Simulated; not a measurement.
# Glassy 31SiO₂-45B₂O₃-12K₂O-12CaO (mol %): density of states

Glassy 31SiO₂-45B₂O₃-12K₂O-12CaO (mol %). The cell has 193 atoms. It was melted and quenched with a classical force field, then relaxed with the functional used here. A PBE calculation by the program (a plane-wave cutoff of 420 eV and the Γ point alone). The curves show what each element contributes.

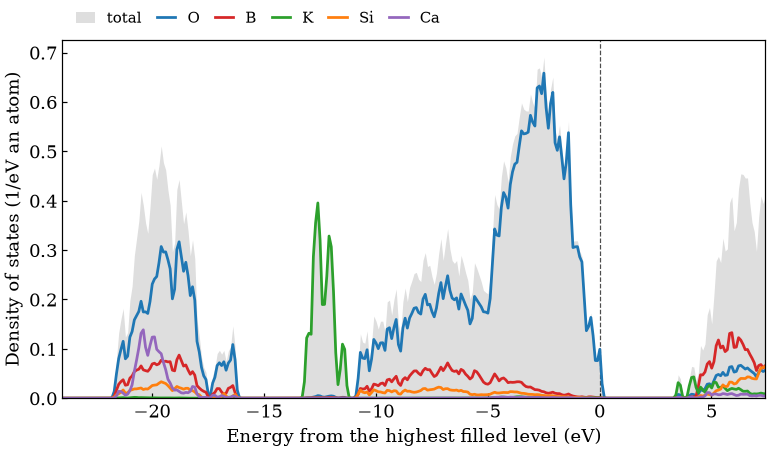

The gap between the highest filled and the lowest empty level is 3.6 eV. Only the Γ point was run; other k-points may narrow this a little. The uppermost 1.5 eV of filled states are almost all O p. The coloured curves come from projections on atomic orbitals, which miss part of the empty states. Gaps from PBE are as a rule too small. This cell is one sample of the disorder; single levels at the edges of the gap, and with them its width, differ from sample to sample.

Measured cost: 41 s on 4 threads of Intel Xeon 6975P-C (Granite Rapids), shared host (SCF and DOS, PBE, K12Ca6Si16B46O113, 193 atoms, k-mesh 1×1×1, cutoff 420 eV).
